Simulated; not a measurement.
# C2H5FMg (SMILES C[CH2][Mg][F]): what the fields show

```xyz
9

C    -0.5387    0.5892    0.0467
C    -0.0376    0.9492   -1.3729
F    -1.2158    4.4018   -2.7346
Mg   -0.6762    2.8212   -2.1119
H    -1.6473    0.5528    0.1037
H    -0.2034    1.3241    0.8091
H    -0.1715   -0.4063    0.3834
H    -0.3583    0.1717   -2.1014
H     1.0747    0.9369   -1.4014
```

Geometry: BLYP-D3(BJ)/def2-SVP.

All numbers below come from an electronic-structure code, isolated molecule in a Gaussian basis; Kohn-Sham density functional theory, functional PBE0.

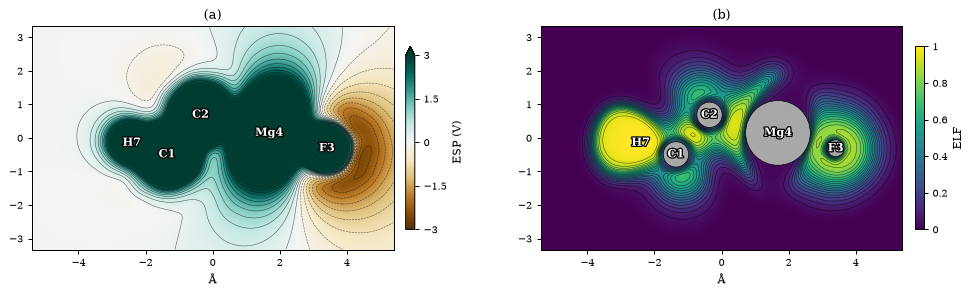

Figure 1. (a) molecular electrostatic potential; (b) ELF on the plane of atoms C1, C2 and Mg4. Grey discs cover the atomic cores in the ELF map.

Q: Read the bonding off the picture.

A: The section cuts through C, F, Mg and H sites.
C–C (1.55 Å): the ELF peaks at about 0.95 between the atoms: a covalent bond.
Mg–F (1.78 Å): the ELF peaks at about 0.85 in the valence shell of F, 0.6 Å from its nucleus, and is about 0.15 at the midpoint: a closed-shell, largely ionic contact.
C–Mg (2.11 Å): the ELF peaks at about 0.95 in the valence shell of C, 0.8 Å from its nucleus, and is about 0.75 at the midpoint.
C–H (1.11 Å): the ELF climbs to about 1 towards the hydrogen, as it does in any bond to H (an ordinary covalent bond to hydrogen).
In this plane, outside the dense part of the molecule, the potential is most negative (−2.5 V) near F3.

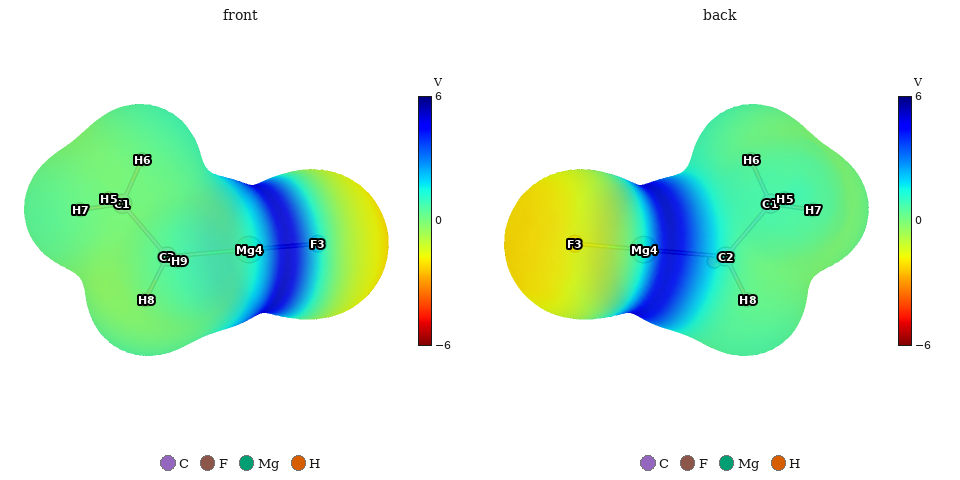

Figure 2. The electrostatic potential painted on the density surface at 0.002 e/bohr³, seen from the front and from behind; the colour scale runs from red (negative) to blue (positive).

Q: Describe the electrostatic potential map.

A: The most negative region (about −2.1 V) lies over F3, the most positive (about +5.0 V) over Mg4.

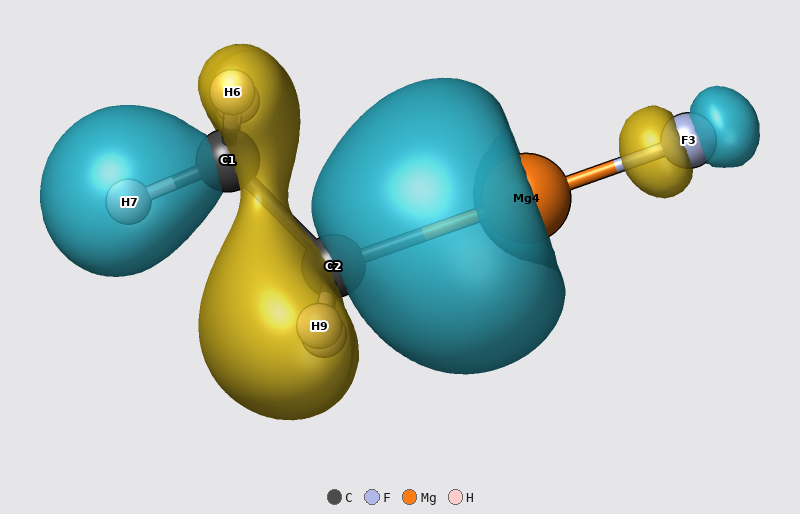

Figure 3. The HOMO at ±0.08 Å⁻³ᐟ² (yellow and cyan are the two phases), seen across its widest extent.

Q: Describe this orbital and give its energy.

A: By Hirshfeld shares it lies mainly on C2 (about 45 %), Mg4 (about 20 %), C1 (about 10 %) and H7 (about 5 %). Its energy is −6.95 eV.

The run behind this (9 atoms in its input) needed 4.2 s of wall time on 2 threads of Arm Neoverse V2. The command was `dft run input.yaml --threads 2 --pin off --max-ram 4350MiB --events-out events.jsonl --progress --plain --runs-dir runs`. The host was shared, so the time is rough. The program was a development build.
